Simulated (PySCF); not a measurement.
# C5H10F2O: a tour of settings

Aim: see how C5H10F2O (`COCCC(C)(F)F`) answers to the choice of functional, basis, grid and SCF options.

The runs use PySCF 2.14.0, with density-fitted response routines of our own; the level of theory stands in each step. All values are computed, except where a source is named. Atoms are numbered from 0 throughout.

### 1 The molecule as given

18 atoms, charge 0, multiplicity 1; geometry from: GFN2-xTB.

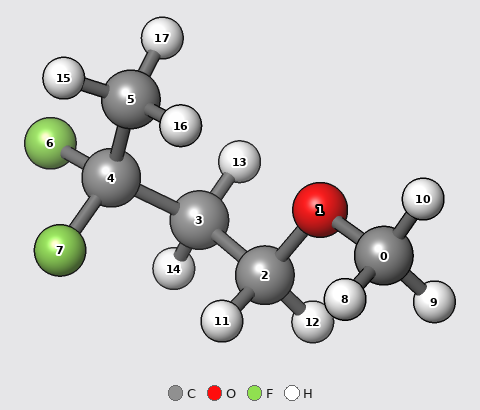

As it starts; carbon grey, oxygen red, fluorine green, hydrogen white, atoms numbered.

### 2 TDDFT and polarisability: OLYP/cc-pVDZ

The job: settings as JSON, then the geometry in Å.

```
{"job": {"kind": "uv", "xc": "OLYP", "basis": "cc-pVDZ", "nstates": 3, "ntriplets": 0, "tda": false, "scf": {"conv": 1e-08}}, "charge": 0, "multiplicity": 1}
C      2.494385     0.743324     0.279442
O      1.227790     0.513433    -0.281432
C      0.783475    -0.813979    -0.108988
C     -0.580682    -0.987730    -0.769814
C     -1.726105    -0.410358     0.059643
C     -1.725149     1.093710     0.230335
F     -2.909421    -0.801304    -0.514633
F     -1.740786    -1.016628     1.288939
H      2.485907     0.574666     1.363485
H      3.252576     0.091117    -0.171204
H      2.741828     1.782651     0.074359
H      0.720592    -1.060208     0.961971
H      1.501261    -1.507008    -0.574362
H     -0.576424    -0.496700    -1.742667
H     -0.779628    -2.051980    -0.908314
H     -2.543458     1.381863     0.886369
H     -0.778620     1.409458     0.655656
H     -1.856299     1.561991    -0.740443
```

Method: TDDFT OLYP/cc-pVDZ, vertical, gas phase, core orbitals frozen in the response.

Command:

```bash
$ OMP_NUM_THREADS=1 python probes_run.py task.json out
```

This one command runs all jobs of the session in turn.

Log:

```text
final grid: 144176 points
cycle   1  E = -471.1326888612  dE =  7.697e-01  |g| = 9.683e-01  |ddm| = 7.725e+00
cycle   2  E = -470.7362114115  dE =  3.965e-01  |g| = 1.751e+00  |ddm| = 3.963e+00
cycle   3  E = -471.3034929470  dE = -5.673e-01  |g| = 2.044e-01  |ddm| = 2.575e+00
cycle   4  E = -471.3121378909  dE = -8.645e-03  |g| = 6.474e-02  |ddm| = 3.806e-01
cycle   5  E = -471.3128997604  dE = -7.619e-04  |g| = 2.041e-02  |ddm| = 1.017e-01
cycle   6  E = -471.3129720525  dE = -7.229e-05  |g| = 7.455e-03  |ddm| = 3.613e-02
cycle   7  E = -471.3129839218  dE = -1.187e-05  |g| = 1.240e-03  |ddm| = 1.107e-02
cycle   8  E = -471.3129842391  dE = -3.173e-07  |g| = 3.216e-04  |ddm| = 2.348e-03
cycle   9  E = -471.3129842617  dE = -2.255e-08  |g| = 8.393e-05  |ddm| = 6.122e-04
cycle  10  E = -471.3129842633  dE = -1.673e-09  |g| = 2.591e-05  |ddm| = 1.694e-04
converged SCF energy = -471.3129842633

Static polarisability (au): isotropic 61.090, principal 53.122 60.626 69.521

Singlet excitations
state   eV       nm        f      main configurations
  1   6.8302    181.5   0.02037   H->L 0.99
  2   7.2864    170.2   0.01098   H->L+1 0.99
  3   7.6743    161.6   0.00945   H->L+2 0.99
```

It took 30 s on 1 thread of Arm Neoverse V2, shared host; peak memory 0.55 GiB.

Frontier orbitals and where they lie:

| orbital | eV | atoms |
| --- | --- | --- |
| HOMO−3 | -8.19 | F6 50 %, F7 39 % |
| HOMO−2 | -7.52 | O1 49 %, C0 10 %, C2 9 % |
| HOMO−1 | -7.07 | F6 23 %, F7 18 %, C4 15 % |
| HOMO | -5.74 | O1 67 %, C2 8 %, C0 7 % |
| LUMO | 0.98 | H12 16 %, H9 14 %, H8 14 % |
| LUMO+1 | 1.49 | H13 18 %, H14 14 %, H8 11 % |
| LUMO+2 | 1.89 | H17 23 %, H14 12 %, H13 12 % |

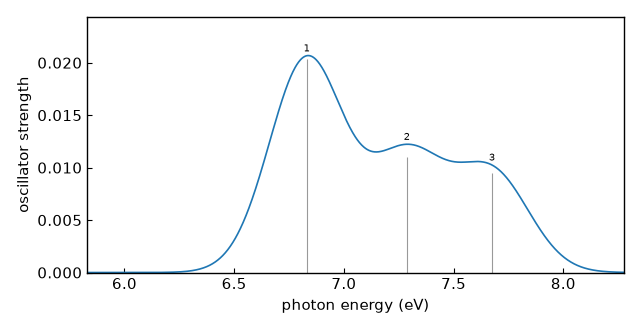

Absorption spectrum from the 3 singlet states computed; above the last one it falls off for lack of states. Lines are broadened to a width of 0.40 eV (Gaussian).

Ground-state properties from the same run:

| property | computed |
| --- | --- |
| dipole moment (D) | 2.35 |
| polarisability (Å³) | 9.05 |
| HOMO–LUMO gap (eV) | 6.72 |
| −ε(HOMO) (eV) | 5.74 |

### 3 Shielding tensors: revPBE/6-31++G**

The job, as its differences from that of step 2:

```diff
@@ -1,2 +1,2 @@
-{"job": {"kind": "uv", "xc": "OLYP", "basis": "cc-pVDZ", "nstates": 3, "ntriplets": 0, "tda": false, "scf": {"conv": 1e-08}}, "charge": 0, "multiplicity": 1}
+{"job": {"kind": "nmr", "xc": "revPBE", "basis": "6-31++G**", "pop": false, "gauge": [10, 10, 10], "scf": {"max_cycle": 94}}, "charge": 0, "multiplicity": 1}
 C      2.494385     0.743324     0.279442
```

Method: common gauge origin revPBE/6-31++G** NMR shielding, non-relativistic, gas phase.

Log:

```text
final grid: 144176 points
cycle   1  E = -471.1723577794  dE =  7.278e-01  |g| = 8.704e-01  |ddm| = 4.046e+00
cycle   2  E = -470.7847807962  dE =  3.876e-01  |g| = 1.670e+00  |ddm| = 3.738e+00
cycle   3  E = -471.3159390331  dE = -5.312e-01  |g| = 2.238e-01  |ddm| = 3.085e+00
cycle   4  E = -471.3259960296  dE = -1.006e-02  |g| = 6.372e-02  |ddm| = 3.361e-01
cycle   5  E = -471.3266687614  dE = -6.727e-04  |g| = 2.413e-02  |ddm| = 7.290e-02
cycle   6  E = -471.3267631083  dE = -9.435e-05  |g| = 7.796e-03  |ddm| = 3.529e-02
cycle   7  E = -471.3267762035  dE = -1.310e-05  |g| = 1.039e-03  |ddm| = 1.503e-02
cycle   8  E = -471.3267764235  dE = -2.200e-07  |g| = 3.553e-04  |ddm| = 2.259e-03
cycle   9  E = -471.3267764528  dE = -2.929e-08  |g| = 8.024e-05  |ddm| = 6.262e-04
cycle  10  E = -471.3267764544  dE = -1.589e-09  |g| = 1.614e-05  |ddm| = 2.198e-04
cycle  11  E = -471.3267764544  dE = -1.364e-11  |g| = 1.489e-05  |ddm| = 5.047e-05
converged SCF energy = -471.3267764544

GIAO shielding tensors (ppm)
atom      isotropic    diamagn.    paramagn.     s11        s22        s33       span
  0 C      430.382    1172.279    -741.897    167.903    548.254    574.988    407.085
  1 O      401.896     852.322    -450.426    230.335    354.627    620.725    390.390
  2 C      105.525     388.168    -282.643   -131.960     96.805    351.729    483.689
  3 C       62.453    -152.560     215.013    -83.244     -7.283    277.884    361.128
  4 C      245.646     549.841    -304.195     44.581    286.019    406.338    361.757
  5 C      341.830     885.684    -543.854    118.184    408.037    499.268    381.084
  6 F     -312.282    -648.247     335.966   -729.039   -599.155    391.349   1120.389
  7 F      436.206     756.426    -320.220    -42.695    407.595    943.718    986.413
  8 H      349.673    1128.349    -778.676     -0.202    483.123    566.097    566.300
  9 H       90.887     225.559    -134.672   -218.699    112.918    378.443    597.142
 10 H      333.378    1053.702    -720.325    -33.275    465.926    567.482    600.757
 11 H      235.836     759.632    -523.796   -128.195    300.920    534.783    662.979
 12 H      -71.804    -318.037     246.232   -407.099   -125.627    317.313    724.412
 13 H     -155.422    -628.056     472.634   -484.923   -269.574    288.230    773.153
 14 H     -326.597   -1232.593     905.997   -622.261   -524.183    166.653    788.914
 15 H      138.625     361.830    -223.205   -236.402    173.947    478.331    714.733
 16 H      468.321    1538.798   -1070.477     66.007    653.191    685.765    619.758
 17 H        6.403     -92.817      99.220   -329.976    -34.886    384.072    714.048
```

Run time: 31 s. Hardware: 1 thread of Arm Neoverse V2, shared host; peak memory 0.75 GiB.

The run ended normally, but its values are not to be used for the molecule: a common gauge origin replaces GIAOs, so the shieldings depend on where the origin lies.

### 4 TDDFT and polarisability: PBE0/def2-SVPD

The job, as its differences from that of step 3:

```diff
@@ -1,2 +1,2 @@
-{"job": {"kind": "nmr", "xc": "revPBE", "basis": "6-31++G**", "pop": false, "gauge": [10, 10, 10], "scf": {"max_cycle": 94}}, "charge": 0, "multiplicity": 1}
+{"job": {"kind": "uv", "xc": "PBE0", "basis": "def2-SVPD", "nstates": 1, "ntriplets": 0, "tda": false, "scf": {"aux": "def2-qzvpp-jkfit"}}, "charge": 0, "multiplicity": 1}
 C      2.494385     0.743324     0.279442
```

Method: TDDFT PBE0/def2-SVPD, vertical, gas phase, core orbitals frozen in the response.

Log:

```text
final grid: 144176 points
cycle   1  E = -470.5146318318  dE =  8.210e-01  |g| = 8.026e-01  |ddm| = 5.576e+00
cycle   2  E = -470.3989112924  dE =  1.157e-01  |g| = 1.162e+00  |ddm| = 2.056e+00
cycle   3  E = -470.6334216863  dE = -2.345e-01  |g| = 9.533e-02  |ddm| = 1.233e+00
cycle   4  E = -470.6350200682  dE = -1.598e-03  |g| = 3.743e-02  |ddm| = 1.501e-01
cycle   5  E = -470.6353049808  dE = -2.849e-04  |g| = 8.756e-03  |ddm| = 5.026e-02
cycle   6  E = -470.6353162401  dE = -1.126e-05  |g| = 3.513e-03  |ddm| = 1.233e-02
cycle   7  E = -470.6353186719  dE = -2.432e-06  |g| = 3.190e-04  |ddm| = 4.443e-03
cycle   8  E = -470.6353186916  dE = -1.974e-08  |g| = 1.477e-04  |ddm| = 7.290e-04
cycle   9  E = -470.6353186964  dE = -4.810e-09  |g| = 2.350e-05  |ddm| = 2.315e-04
cycle  10  E = -470.6353186965  dE = -1.282e-10  |g| = 5.540e-06  |ddm| = 5.319e-05
converged SCF energy = -470.6353186965

Static polarisability (au): isotropic 68.582, principal 61.237 67.287 77.221

Singlet excitations
state   eV       nm        f      main configurations
  1   7.1051    174.5   0.02172   H->L 0.97
```

Wall time 43 s (1 thread of Arm Neoverse V2, shared host); peak memory 1.1 GiB.

Key values: HOMO -7.78 eV, LUMO 0.59 eV; lowest singlet 7.11 eV.

### 5 Shielding tensors: KT2/pcSseg-1

The job, as its differences from that of step 4:

```diff
@@ -1,2 +1,2 @@
-{"job": {"kind": "uv", "xc": "PBE0", "basis": "def2-SVPD", "nstates": 1, "ntriplets": 0, "tda": false, "scf": {"aux": "def2-qzvpp-jkfit"}}, "charge": 0, "multiplicity": 1}
+{"job": {"kind": "nmr", "xc": "KT2", "basis": "pcSseg-1", "pop": true, "grid": 4}, "charge": 0, "multiplicity": 1}
 C      2.494385     0.743324     0.279442
```

Level: GIAO KT2/pcSseg-1 NMR shielding, non-relativistic, gas phase.

Log:

```text
coarse grid: 14888 points
cycle   1  E = -478.1375024434  dE =  8.105e-01  |g| = 1.081e+00  |ddm| = 3.514e+00
cycle   2  E = -477.6655714610  dE =  4.719e-01  |g| = 1.969e+00  |ddm| = 2.573e+00
cycle   3  E = -478.3314777886  dE = -6.659e-01  |g| = 2.049e-01  |ddm| = 1.941e+00
cycle   4  E = -478.3398109003  dE = -8.333e-03  |g| = 7.484e-02  |ddm| = 2.067e-01
cycle   5  E = -478.3408591874  dE = -1.048e-03  |g| = 2.126e-02  |ddm| = 5.621e-02
cycle   6  E = -478.3409262892  dE = -6.710e-05  |g| = 8.432e-03  |ddm| = 1.962e-02
cycle   7  E = -478.3409408793  dE = -1.459e-05  |g| = 1.249e-03  |ddm| = 7.792e-03
cycle   8  E = -478.3409411454  dE = -2.661e-07  |g| = 5.277e-04  |ddm| = 1.731e-03
final grid: 386056 points
cycle   9  E = -478.4702339583  dE = -2.257e-04  |g| = 3.713e-02  |ddm| = 6.164e-02
cycle  10  E = -478.4696925608  dE =  5.414e-04  |g| = 6.848e-02  |ddm| = 7.190e-02
cycle  11  E = -478.4704484479  dE = -7.559e-04  |g| = 2.855e-03  |ddm| = 4.921e-02
cycle  12  E = -478.4704501070  dE = -1.659e-06  |g| = 8.404e-04  |ddm| = 2.490e-03
cycle  13  E = -478.4704502223  dE = -1.153e-07  |g| = 2.915e-04  |ddm| = 7.192e-04
cycle  14  E = -478.4704502368  dE = -1.458e-08  |g| = 8.534e-05  |ddm| = 3.148e-04
cycle  15  E = -478.4704502385  dE = -1.695e-09  |g| = 9.137e-06  |ddm| = 1.000e-04
cycle  16  E = -478.4704502386  dE = -1.717e-11  |g| = 3.262e-06  |ddm| = 1.181e-05
converged SCF energy = -478.4704502386

GIAO shielding tensors (ppm)
atom      isotropic    diamagn.    paramagn.     s11        s22        s33       span
  0 C      123.615     244.202    -120.588     91.631     95.191    184.022     92.392
  1 O      294.348     400.009    -105.661    263.037    298.626    321.382     58.345
  2 C      112.117     249.235    -137.118     80.420     93.240    162.691     82.271
  3 C      141.964     252.287    -110.323    131.139    137.429    157.323     26.184
  4 C       55.432     245.483    -190.051     42.317     48.850     75.128     32.811
  5 C      159.098     251.985     -92.887    146.100    147.167    184.027     37.928
  6 F      259.564     472.873    -213.309    164.729    291.907    322.055    157.326
  7 F      277.055     477.868    -200.813    188.928    295.707    346.529    157.601
  8 H       28.202      29.359      -1.157     24.189     26.234     34.183      9.994
  9 H       28.284      28.142       0.141     24.409     25.990     34.451     10.041
 10 H       27.681      28.776      -1.095     23.854     25.081     34.110     10.256
 11 H       27.854      32.651      -4.798     23.928     28.649     30.983      7.055
 12 H       28.021      30.982      -2.961     23.916     27.591     32.555      8.638
 13 H       29.518      31.994      -2.475     26.765     28.633     33.158      6.393
 14 H       29.569      30.178      -0.609     25.372     28.990     34.344      8.972
 15 H       29.967      28.421       1.546     26.582     27.621     35.698      9.116
 16 H       29.604      32.850      -3.247     24.354     30.327     34.131      9.777
 17 H       30.346      30.750      -0.403     27.441     28.103     35.495      8.054
```

It took 64 s on 1 thread of Arm Neoverse V2, shared host; peak memory 0.75 GiB.

The references, computed at this level on geometries of the same kind, shield at (ppm): 1H TMS 31.62, 13C TMS 185.6, 19F CFCl3 131.4, 17O H2O 332.3. Their shielding less the atom's gives the shift. The references are single molecules in the gas phase, so shifts against H2O, NH3, PH3, H3PO4 or CFCl3 are not on the usual liquid scales and can be off by tens of ppm. Atoms listed in one row are averaged.

| atoms | environment | σ (ppm) | δ (ppm) |
| --- | --- | --- | --- |
| C4 | fully substituted sp3 carbon bonded to 2 F | 55.4 | 130.2 |
| C2 | sp3 CH2 bonded to O | 112.1 | 73.5 |
| C0 | methyl carbon bonded to O | 123.6 | 62.0 |
| C3 | sp3 CH2 | 142.0 | 43.6 |
| C5 | methyl carbon | 159.1 | 26.5 |
| H11, H12 | hydrogen on an sp3 CH2 bonded to O | 27.94 | 3.69 |
| H8, H9, H10 | hydrogen on a methyl carbon bonded to O | 28.06 | 3.57 |
| H13, H14 | hydrogen on an sp3 CH2 | 29.54 | 2.08 |
| H15, H16, H17 | hydrogen on a methyl carbon | 29.97 | 1.65 |
| O1 | ether oxygen | 294.3 | 38.0 |
| F6, F7 | fluorine of a CF2 group | 268.3 | -136.9 |

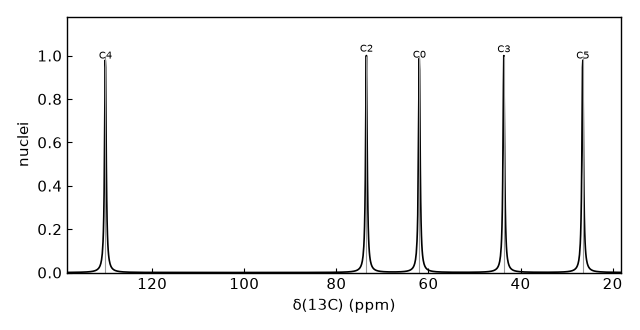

13C lines at the computed shifts, without couplings. Lines are broadened to a width of 0.41 ppm (Lorentzian).

Charges from the same density, by scheme (e):

| atoms | Mulliken | IAO | Hirshfeld | ESP fit |
| --- | --- | --- | --- | --- |
| C0 | 0.01 | -0.20 | -0.03 | -0.22 |
| O1 | -0.49 | -0.39 | -0.12 | -0.30 |
| C2 | 0.04 | -0.05 | 0.01 | 0.27 |
| C3 | -0.16 | -0.29 | -0.08 | -0.43 |
| C4 | 0.28 | 0.57 | 0.18 | 0.66 |
| C5 | -0.15 | -0.45 | -0.13 | -0.62 |
| F6, F7 | -0.27 | -0.31 | -0.10 | -0.26 |

Mulliken charges:

C0 0.01; O1 -0.49; C2 0.04; C3 -0.16; C4 0.28; C5 -0.15; F6 -0.27; F7 -0.27; H8 0.08; H9 0.08; H10 0.11; H11 0.09; H12 0.09; H13 0.12; H14 0.12; H15 0.11; H16 0.12; H17 0.11

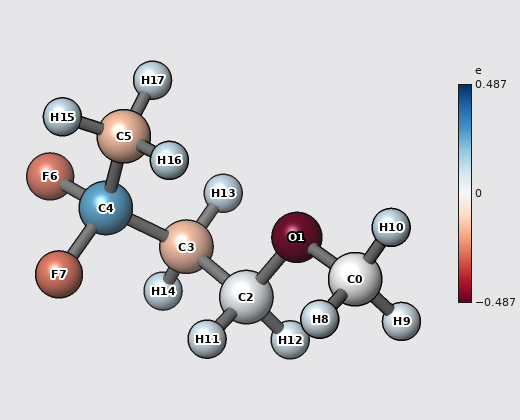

Mulliken charges, as colours on the atoms.

Mayer bond orders: C0–O1 0.95, O1–C2 0.93, C2–C3 1.05, C3–C4 1.02, C4–C5 1.04, C4–F6 0.97, C4–F7 0.97.

(Continued in part 2 of 2.)
